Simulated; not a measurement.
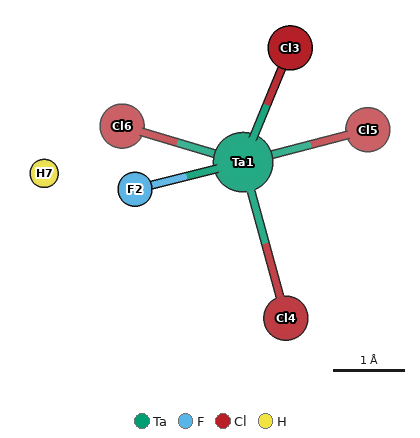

**Figure 1.** The structure as given in the input (ball-and-stick view, seen at a tilt; atoms are numbered from 1 in the order of the input). Sticks mark near contacts.

**Molecular dynamics of TaHCl$_{4}$F (part 1 of 3)**

The run: molecular dynamics of TaHCl$_{4}$F, multiplicity 2. Method and program: UKS PBE/def2-SVP.

It belongs to a series of runs on one base structure; here: dynamics from the highest image of the converged band. Figures and captions count atoms from 1; the log counts them from 0 in places.

Input
```yaml
crystal:
  periodic: [false, false, false]
  atoms:
    - { symbol: Ta, position_ang: [0.118169, 0.299588, -0.001363] }
    - { symbol: F, position_ang: [2.043663, -0.218943, 0.002863] }
    - { symbol: Cl, position_ang: [0.481761, 1.340293, 2.020871] }
    - { symbol: Cl, position_ang: [0.493769, 1.339302, -2.022243] }
    - { symbol: Cl, position_ang: [-2.146794, 0.866327, -0.005837] }
    - { symbol: Cl, position_ang: [-0.145163, -1.986482, -0.001446] }
    - { symbol: H, position_ang: [2.264593, -1.640087, 0.007155] }
magnetization:
  spin_polarized: true
  initial_magnetization: 1
basis:
  gaussian: { orbitals: def2-SVP }
hamiltonian:
  xc: pbe
md:
  timestep: 0.5
  n_steps: 200
  ensemble: nve
  temperature: 300.0
  initial_velocities: maxwell_boltzmann
  seed: 10376
```

Run on 4 threads of Arm Neoverse V1, 24 GiB of memory available, shared host.

Command:
```bash
dft run input.yaml --threads 4 --pin off --max-ram 5120MiB --backend cpu --events-out ev --progress --plain --runs-dir out
```

Log
```
Engine: dft, aarch64-unknown-linux-gnu
Functional definition: PBE
  parameter kappa = 0.804
  parameter beta = 0.06672455060314922
  exchange = pbe_x(kappa = kappa, mu = beta*pi^2/3)
  correlation = pbe_c(beta = beta)
1290 factors; their error is unknown
mean field evaluation 1: about -54339.3323 eV, gradient 2.2e1 eV
mean field evaluation 2: about -54317.8652 eV, gradient 8.1e1 eV
mean field evaluation 4: about -54340.1942 eV, gradient 1.2e1 eV
mean field evaluation 8: about -54341.2404 eV, gradient 2.1e-1 eV
mean field evaluation 16: about -54341.1598 eV, gradient 2.5e-3 eV
mean field evaluation 32: about -54338.5223 eV, gradient 3.3e0 eV
mean field -54341.15977328 eV, -1997.0007879071 hartree, gradient 1.2e-5 eV, S^2 0.757704; 4 other end points of the search recorded, 0 dependent functions left out
the calculation of the forces begins
reference -54341.15983545 eV, -1997.0007901917 hartree; 46, 45 occupied and 77, 78 virtual orbitals, 1290 factors
md step     0: t =     0.00 fs  T =   300.0 K  F+E_penalty+E_count = -54341.15977328 eV  E_kin = 0.193890 eV  conserved = -54340.96588328 eV  (97 SCF iters)
these checks for a lower state are left out or cut short: starts, cluster_reference, orbital_swaps, neighbouring_geometries, increment
1290 factors; their error is unknown
mean field -54341.15952411 eV, -1997.0007787502 hartree, gradient 2.4e-5 eV, S^2 0.757685; 0 other end points of the search recorded, 0 dependent functions left out
the calculation of the forces begins
reference -54341.15958627 eV, -1997.0007810346 hartree; 46, 45 occupied and 77, 78 virtual orbitals, 1290 factors
md step     1: t =     0.50 fs  T =   299.6 K  F+E_penalty+E_count = -54341.15952411 eV  E_kin = 0.193642 eV  conserved = -54340.96588229 eV  (38 SCF iters)
[... from here on the SCF iterations and repeated set-up lines of each step are left out, up to the last step ...]
md step     2: t =     1.00 fs  T =   298.8 K  F+E_penalty+E_count = -54341.15901947 eV  E_kin = 0.193139 eV  conserved = -54340.96588082 eV  (39 SCF iters)
md step     3: t =     1.50 fs  T =   297.7 K  F+E_penalty+E_count = -54341.15827994 eV  E_kin = 0.192401 eV  conserved = -54340.96587883 eV  (38 SCF iters)
md step     4: t =     2.00 fs  T =   296.2 K  F+E_penalty+E_count = -54341.15733432 eV  E_kin = 0.191458 eV  conserved = -54340.96587648 eV  (38 SCF iters)
md step     5: t =     2.50 fs  T =   294.5 K  F+E_penalty+E_count = -54341.15621922 eV  E_kin = 0.190346 eV  conserved = -54340.96587345 eV  (37 SCF iters)
md step     6: t =     3.00 fs  T =   292.6 K  F+E_penalty+E_count = -54341.15498009 eV  E_kin = 0.189110 eV  conserved = -54340.96586991 eV  (38 SCF iters)
md step     7: t =     3.50 fs  T =   290.6 K  F+E_penalty+E_count = -54341.15367072 eV  E_kin = 0.187805 eV  conserved = -54340.96586585 eV  (39 SCF iters)
md step     8: t =     4.00 fs  T =   288.6 K  F+E_penalty+E_count = -54341.15235330 eV  E_kin = 0.186492 eV  conserved = -54340.96586131 eV  (39 SCF iters)
md step     9: t =     4.50 fs  T =   286.6 K  F+E_penalty+E_count = -54341.15109817 eV  E_kin = 0.185242 eV  conserved = -54340.96585632 eV  (39 SCF iters)
md step    10: t =     5.00 fs  T =   284.9 K  F+E_penalty+E_count = -54341.14998335 eV  E_kin = 0.184132 eV  conserved = -54340.96585094 eV  (39 SCF iters)
md step    11: t =     5.50 fs  T =   283.5 K  F+E_penalty+E_count = -54341.14909384 eV  E_kin = 0.183249 eV  conserved = -54340.96584533 eV  (39 SCF iters)
md step    12: t =     6.00 fs  T =   282.7 K  F+E_penalty+E_count = -54341.14852047 eV  E_kin = 0.182681 eV  conserved = -54340.96583978 eV  (38 SCF iters)
md step    13: t =     6.50 fs  T =   282.4 K  F+E_penalty+E_count = -54341.14835754 eV  E_kin = 0.182524 eV  conserved = -54340.96583389 eV  (39 SCF iters)
md step    14: t =     7.00 fs  T =   283.0 K  F+E_penalty+E_count = -54341.14870264 eV  E_kin = 0.182874 eV  conserved = -54340.96582848 eV  (39 SCF iters)
md step    15: t =     7.50 fs  T =   284.4 K  F+E_penalty+E_count = -54341.14965164 eV  E_kin = 0.183829 eV  conserved = -54340.96582310 eV  (39 SCF iters)
md step    16: t =     8.00 fs  T =   287.0 K  F+E_penalty+E_count = -54341.15129797 eV  E_kin = 0.185480 eV  conserved = -54340.96581830 eV  (39 SCF iters)
md step    17: t =     8.50 fs  T =   290.8 K  F+E_penalty+E_count = -54341.15372789 eV  E_kin = 0.187914 eV  conserved = -54340.96581436 eV  (38 SCF iters)
md step    18: t =     9.00 fs  T =   295.8 K  F+E_penalty+E_count = -54341.15701708 eV  E_kin = 0.191206 eV  conserved = -54340.96581152 eV  (39 SCF iters)
md step    19: t =     9.50 fs  T =   302.4 K  F+E_penalty+E_count = -54341.16122687 eV  E_kin = 0.195417 eV  conserved = -54340.96581023 eV  (37 SCF iters)
md step    20: t =    10.00 fs  T =   310.4 K  F+E_penalty+E_count = -54341.16639984 eV  E_kin = 0.200589 eV  conserved = -54340.96581037 eV  (37 SCF iters)
md step    21: t =    10.50 fs  T =   319.9 K  F+E_penalty+E_count = -54341.17255715 eV  E_kin = 0.206745 eV  conserved = -54340.96581199 eV  (38 SCF iters)
md step    22: t =    11.00 fs  T =   330.9 K  F+E_penalty+E_count = -54341.17969597 eV  E_kin = 0.213880 eV  conserved = -54340.96581555 eV  (37 SCF iters)
md step    23: t =    11.50 fs  T =   343.4 K  F+E_penalty+E_count = -54341.18778693 eV  E_kin = 0.221966 eV  conserved = -54340.96582100 eV  (37 SCF iters)
md step    24: t =    12.00 fs  T =   357.3 K  F+E_penalty+E_count = -54341.19677405 eV  E_kin = 0.230946 eV  conserved = -54340.96582817 eV  (37 SCF iters)
md step    25: t =    12.50 fs  T =   372.5 K  F+E_penalty+E_count = -54341.20657582 eV  E_kin = 0.240739 eV  conserved = -54340.96583684 eV  (36 SCF iters)
md step    26: t =    13.00 fs  T =   388.7 K  F+E_penalty+E_count = -54341.21708765 eV  E_kin = 0.251241 eV  conserved = -54340.96584676 eV  (36 SCF iters)
md step    27: t =    13.50 fs  T =   405.9 K  F+E_penalty+E_count = -54341.22818560 eV  E_kin = 0.262328 eV  conserved = -54340.96585745 eV  (36 SCF iters)
md step    28: t =    14.00 fs  T =   423.7 K  F+E_penalty+E_count = -54341.23973159 eV  E_kin = 0.273863 eV  conserved = -54340.96586851 eV  (35 SCF iters)
md step    29: t =    14.50 fs  T =   442.1 K  F+E_penalty+E_count = -54341.25157870 eV  E_kin = 0.285699 eV  conserved = -54340.96587957 eV  (36 SCF iters)
md step    30: t =    15.00 fs  T =   460.6 K  F+E_penalty+E_count = -54341.26357683 eV  E_kin = 0.297687 eV  conserved = -54340.96589023 eV  (35 SCF iters)
md step    31: t =    15.50 fs  T =   479.2 K  F+E_penalty+E_count = -54341.27557827 eV  E_kin = 0.309678 eV  conserved = -54340.96590014 eV  (36 SCF iters)
md step    32: t =    16.00 fs  T =   497.5 K  F+E_penalty+E_count = -54341.28744277 eV  E_kin = 0.321534 eV  conserved = -54340.96590901 eV  (36 SCF iters)
md step    33: t =    16.50 fs  T =   515.4 K  F+E_penalty+E_count = -54341.29904210 eV  E_kin = 0.333125 eV  conserved = -54340.96591692 eV  (36 SCF iters)
md step    34: t =    17.00 fs  T =   532.8 K  F+E_penalty+E_count = -54341.31026196 eV  E_kin = 0.344339 eV  conserved = -54340.96592305 eV  (36 SCF iters)
md step    35: t =    17.50 fs  T =   549.4 K  F+E_penalty+E_count = -54341.32100666 eV  E_kin = 0.355079 eV  conserved = -54340.96592785 eV  (36 SCF iters)
md step    36: t =    18.00 fs  T =   565.2 K  F+E_penalty+E_count = -54341.33119862 eV  E_kin = 0.365268 eV  conserved = -54340.96593100 eV  (35 SCF iters)
md step    37: t =    18.50 fs  T =   580.0 K  F+E_penalty+E_count = -54341.34078044 eV  E_kin = 0.374848 eV  conserved = -54340.96593277 eV  (35 SCF iters)
md step    38: t =    19.00 fs  T =   593.8 K  F+E_penalty+E_count = -54341.34971414 eV  E_kin = 0.383781 eV  conserved = -54340.96593309 eV  (35 SCF iters)
md step    39: t =    19.50 fs  T =   606.6 K  F+E_penalty+E_count = -54341.35798186 eV  E_kin = 0.392050 eV  conserved = -54340.96593188 eV  (34 SCF iters)
md step    40: t =    20.00 fs  T =   618.4 K  F+E_penalty+E_count = -54341.36558580 eV  E_kin = 0.399656 eV  conserved = -54340.96592933 eV  (35 SCF iters)
md step    41: t =    20.50 fs  T =   629.2 K  F+E_penalty+E_count = -54341.37254616 eV  E_kin = 0.406620 eV  conserved = -54340.96592578 eV  (34 SCF iters)
md step    42: t =    21.00 fs  T =   639.0 K  F+E_penalty+E_count = -54341.37889765 eV  E_kin = 0.412976 eV  conserved = -54340.96592140 eV  (34 SCF iters)
md step    43: t =    21.50 fs  T =   648.0 K  F+E_penalty+E_count = -54341.38468683 eV  E_kin = 0.418770 eV  conserved = -54340.96591637 eV  (33 SCF iters)
md step    44: t =    22.00 fs  T =   656.1 K  F+E_penalty+E_count = -54341.38997005 eV  E_kin = 0.424059 eV  conserved = -54340.96591130 eV  (33 SCF iters)
md step    45: t =    22.50 fs  T =   663.6 K  F+E_penalty+E_count = -54341.39480918 eV  E_kin = 0.428904 eV  conserved = -54340.96590563 eV  (33 SCF iters)
md step    46: t =    23.00 fs  T =   670.5 K  F+E_penalty+E_count = -54341.39927088 eV  E_kin = 0.433371 eV  conserved = -54340.96590007 eV  (34 SCF iters)
md step    47: t =    23.50 fs  T =   677.0 K  F+E_penalty+E_count = -54341.40342119 eV  E_kin = 0.437526 eV  conserved = -54340.96589498 eV  (34 SCF iters)
md step    48: t =    24.00 fs  T =   683.0 K  F+E_penalty+E_count = -54341.40732061 eV  E_kin = 0.441430 eV  conserved = -54340.96589094 eV  (34 SCF iters)
md step    49: t =    24.50 fs  T =   688.7 K  F+E_penalty+E_count = -54341.41101778 eV  E_kin = 0.445130 eV  conserved = -54340.96588809 eV  (34 SCF iters)
md step    50: t =    25.00 fs  T =   694.2 K  F+E_penalty+E_count = -54341.41454817 eV  E_kin = 0.448662 eV  conserved = -54340.96588582 eV  (34 SCF iters)
md step    51: t =    25.50 fs  T =   699.5 K  F+E_penalty+E_count = -54341.41794048 eV  E_kin = 0.452057 eV  conserved = -54340.96588325 eV  (33 SCF iters)
md step    52: t =    26.00 fs  T =   704.5 K  F+E_penalty+E_count = -54341.42122618 eV  E_kin = 0.455346 eV  conserved = -54340.96588000 eV  (34 SCF iters)
md step    53: t =    26.50 fs  T =   709.5 K  F+E_penalty+E_count = -54341.42444356 eV  E_kin = 0.458567 eV  conserved = -54340.96587662 eV  (33 SCF iters)
md step    54: t =    27.00 fs  T =   714.5 K  F+E_penalty+E_count = -54341.42763142 eV  E_kin = 0.461757 eV  conserved = -54340.96587422 eV  (32 SCF iters)
md step    55: t =    27.50 fs  T =   719.4 K  F+E_penalty+E_count = -54341.43081712 eV  E_kin = 0.464944 eV  conserved = -54340.96587355 eV  (33 SCF iters)
md step    56: t =    28.00 fs  T =   724.3 K  F+E_penalty+E_count = -54341.43400799 eV  E_kin = 0.468134 eV  conserved = -54340.96587436 eV  (33 SCF iters)
md step    57: t =    28.50 fs  T =   729.3 K  F+E_penalty+E_count = -54341.43719388 eV  E_kin = 0.471319 eV  conserved = -54340.96587512 eV  (32 SCF iters)
md step    58: t =    29.00 fs  T =   734.2 K  F+E_penalty+E_count = -54341.44036142 eV  E_kin = 0.474486 eV  conserved = -54340.96587523 eV  (34 SCF iters)
md step    59: t =    29.50 fs  T =   739.0 K  F+E_penalty+E_count = -54341.44350642 eV  E_kin = 0.477633 eV  conserved = -54340.96587382 eV  (34 SCF iters)
md step    60: t =    30.00 fs  T =   743.9 K  F+E_penalty+E_count = -54341.44664155 eV  E_kin = 0.480770 eV  conserved = -54340.96587150 eV  (34 SCF iters)
md step    61: t =    30.50 fs  T =   748.8 K  F+E_penalty+E_count = -54341.44978881 eV  E_kin = 0.483919 eV  conserved = -54340.96586976 eV  (35 SCF iters)
md step    62: t =    31.00 fs  T =   753.7 K  F+E_penalty+E_count = -54341.45296325 eV  E_kin = 0.487094 eV  conserved = -54340.96586964 eV  (34 SCF iters)
md step    63: t =    31.50 fs  T =   758.6 K  F+E_penalty+E_count = -54341.45616110 eV  E_kin = 0.490290 eV  conserved = -54340.96587118 eV  (34 SCF iters)
md step    64: t =    32.00 fs  T =   763.6 K  F+E_penalty+E_count = -54341.45935875 eV  E_kin = 0.493485 eV  conserved = -54340.96587370 eV  (34 SCF iters)
md step    65: t =    32.50 fs  T =   768.4 K  F+E_penalty+E_count = -54341.46252119 eV  E_kin = 0.496646 eV  conserved = -54340.96587546 eV  (33 SCF iters)
md step    66: t =    33.00 fs  T =   773.2 K  F+E_penalty+E_count = -54341.46561847 eV  E_kin = 0.499742 eV  conserved = -54340.96587647 eV  (34 SCF iters)
md step    67: t =    33.50 fs  T =   777.9 K  F+E_penalty+E_count = -54341.46863078 eV  E_kin = 0.502754 eV  conserved = -54340.96587656 eV  (33 SCF iters)
md step    68: t =    34.00 fs  T =   782.4 K  F+E_penalty+E_count = -54341.47154725 eV  E_kin = 0.505671 eV  conserved = -54340.96587641 eV  (34 SCF iters)
md step    69: t =    34.50 fs  T =   786.8 K  F+E_penalty+E_count = -54341.47435999 eV  E_kin = 0.508483 eV  conserved = -54340.96587672 eV  (33 SCF iters)
md step    70: t =    35.00 fs  T =   790.9 K  F+E_penalty+E_count = -54341.47705778 eV  E_kin = 0.511180 eV  conserved = -54340.96587771 eV  (33 SCF iters)
md step    71: t =    35.50 fs  T =   794.9 K  F+E_penalty+E_count = -54341.47962263 eV  E_kin = 0.513744 eV  conserved = -54340.96587906 eV  (34 SCF iters)
md step    72: t =    36.00 fs  T =   798.6 K  F+E_penalty+E_count = -54341.48203301 eV  E_kin = 0.516153 eV  conserved = -54340.96588012 eV  (33 SCF iters)
md step    73: t =    36.50 fs  T =   802.1 K  F+E_penalty+E_count = -54341.48427017 eV  E_kin = 0.518389 eV  conserved = -54340.96588089 eV  (36 SCF iters)
md step    74: t =    37.00 fs  T =   805.3 K  F+E_penalty+E_count = -54341.48631918 eV  E_kin = 0.520438 eV  conserved = -54340.96588154 eV  (37 SCF iters)
md step    75: t =    37.50 fs  T =   808.1 K  F+E_penalty+E_count = -54341.48816717 eV  E_kin = 0.522285 eV  conserved = -54340.96588233 eV  (37 SCF iters)
md step    76: t =    38.00 fs  T =   810.6 K  F+E_penalty+E_count = -54341.48980055 eV  E_kin = 0.523917 eV  conserved = -54340.96588337 eV  (36 SCF iters)
md step    77: t =    38.50 fs  T =   812.8 K  F+E_penalty+E_count = -54341.49120334 eV  E_kin = 0.525319 eV  conserved = -54340.96588473 eV  (34 SCF iters)
md step    78: t =    39.00 fs  T =   814.6 K  F+E_penalty+E_count = -54341.49235767 eV  E_kin = 0.526472 eV  conserved = -54340.96588575 eV  (34 SCF iters)
md step    79: t =    39.50 fs  T =   816.0 K  F+E_penalty+E_count = -54341.49324903 eV  E_kin = 0.527363 eV  conserved = -54340.96588627 eV  (35 SCF iters)
md step    80: t =    40.00 fs  T =   816.9 K  F+E_penalty+E_count = -54341.49386906 eV  E_kin = 0.527983 eV  conserved = -54340.96588621 eV  (35 SCF iters)
md step    81: t =    40.50 fs  T =   817.5 K  F+E_penalty+E_count = -54341.49421664 eV  E_kin = 0.528331 eV  conserved = -54340.96588544 eV  (35 SCF iters)
md step    82: t =    41.00 fs  T =   817.6 K  F+E_penalty+E_count = -54341.49429885 eV  E_kin = 0.528415 eV  conserved = -54340.96588422 eV  (34 SCF iters)
md step    83: t =    41.50 fs  T =   817.3 K  F+E_penalty+E_count = -54341.49412980 eV  E_kin = 0.528247 eV  conserved = -54340.96588273 eV  (34 SCF iters)
md step    84: t =    42.00 fs  T =   816.7 K  F+E_penalty+E_count = -54341.49372741 eV  E_kin = 0.527846 eV  conserved = -54340.96588139 eV  (33 SCF iters)
md step    85: t =    42.50 fs  T =   815.8 K  F+E_penalty+E_count = -54341.49310824 eV  E_kin = 0.527228 eV  conserved = -54340.96588055 eV  (34 SCF iters)
md step    86: t =    43.00 fs  T =   814.5 K  F+E_penalty+E_count = -54341.49228380 eV  E_kin = 0.526404 eV  conserved = -54340.96588026 eV  (33 SCF iters)
md step    87: t =    43.50 fs  T =   812.9 K  F+E_penalty+E_count = -54341.49125978 eV  E_kin = 0.525379 eV  conserved = -54340.96588038 eV  (32 SCF iters)
md step    88: t =    44.00 fs  T =   811.0 K  F+E_penalty+E_count = -54341.49003785 eV  E_kin = 0.524157 eV  conserved = -54340.96588050 eV  (32 SCF iters)
md step    89: t =    44.50 fs  T =   808.8 K  F+E_penalty+E_count = -54341.48862022 eV  E_kin = 0.522740 eV  conserved = -54340.96588010 eV  (32 SCF iters)
md step    90: t =    45.00 fs  T =   806.3 K  F+E_penalty+E_count = -54341.48701514 eV  E_kin = 0.521136 eV  conserved = -54340.96587899 eV  (32 SCF iters)
md step    91: t =    45.50 fs  T =   803.6 K  F+E_penalty+E_count = -54341.48523950 eV  E_kin = 0.519362 eV  conserved = -54340.96587724 eV  (34 SCF iters)
md step    92: t =    46.00 fs  T =   800.6 K  F+E_penalty+E_count = -54341.48331826 eV  E_kin = 0.517443 eV  conserved = -54340.96587497 eV  (34 SCF iters)
md step    93: t =    46.50 fs  T =   797.5 K  F+E_penalty+E_count = -54341.48128227 eV  E_kin = 0.515410 eV  conserved = -54340.96587276 eV  (34 SCF iters)
md step    94: t =    47.00 fs  T =   794.2 K  F+E_penalty+E_count = -54341.47916256 eV  E_kin = 0.513292 eV  conserved = -54340.96587087 eV  (35 SCF iters)
md step    95: t =    47.50 fs  T =   790.8 K  F+E_penalty+E_count = -54341.47698629 eV  E_kin = 0.511117 eV  conserved = -54340.96586943 eV  (36 SCF iters)
md step    96: t =    48.00 fs  T =   787.4 K  F+E_penalty+E_count = -54341.47477550 eV  E_kin = 0.508907 eV  conserved = -54340.96586834 eV  (36 SCF iters)
md step    97: t =    48.50 fs  T =   784.0 K  F+E_penalty+E_count = -54341.47254811 eV  E_kin = 0.506681 eV  conserved = -54340.96586759 eV  (36 SCF iters)
md step    98: t =    49.00 fs  T =   780.5 K  F+E_penalty+E_count = -54341.47031873 eV  E_kin = 0.504452 eV  conserved = -54340.96586702 eV  (37 SCF iters)
md step    99: t =    49.50 fs  T =   777.1 K  F+E_penalty+E_count = -54341.46809922 eV  E_kin = 0.502233 eV  conserved = -54340.96586640 eV  (37 SCF iters)
md step   100: t =    50.00 fs  T =   773.7 K  F+E_penalty+E_count = -54341.46590183 eV  E_kin = 0.500037 eV  conserved = -54340.96586520 eV  (38 SCF iters)
md step   101: t =    50.50 fs  T =   770.4 K  F+E_penalty+E_count = -54341.46374423 eV  E_kin = 0.497880 eV  conserved = -54340.96586384 eV  (38 SCF iters)
md step   102: t =    51.00 fs  T =   767.1 K  F+E_penalty+E_count = -54341.46164563 eV  E_kin = 0.495783 eV  conserved = -54340.96586294 eV  (38 SCF iters)
md step   103: t =    51.50 fs  T =   764.0 K  F+E_penalty+E_count = -54341.45962121 eV  E_kin = 0.493759 eV  conserved = -54340.96586244 eV  (40 SCF iters)
md step   104: t =    52.00 fs  T =   761.0 K  F+E_penalty+E_count = -54341.45768298 eV  E_kin = 0.491821 eV  conserved = -54340.96586161 eV  (40 SCF iters)
md step   105: t =    52.50 fs  T =   758.1 K  F+E_penalty+E_count = -54341.45584440 eV  E_kin = 0.489984 eV  conserved = -54340.96586049 eV  (31 SCF iters)
```

Cost: the PBE/def2-SVP dynamics run behind this (7 atoms in its input) took 11 min (wall time) on 4 threads of Arm Neoverse V1. The machine was shared with other jobs. The program was a development build.
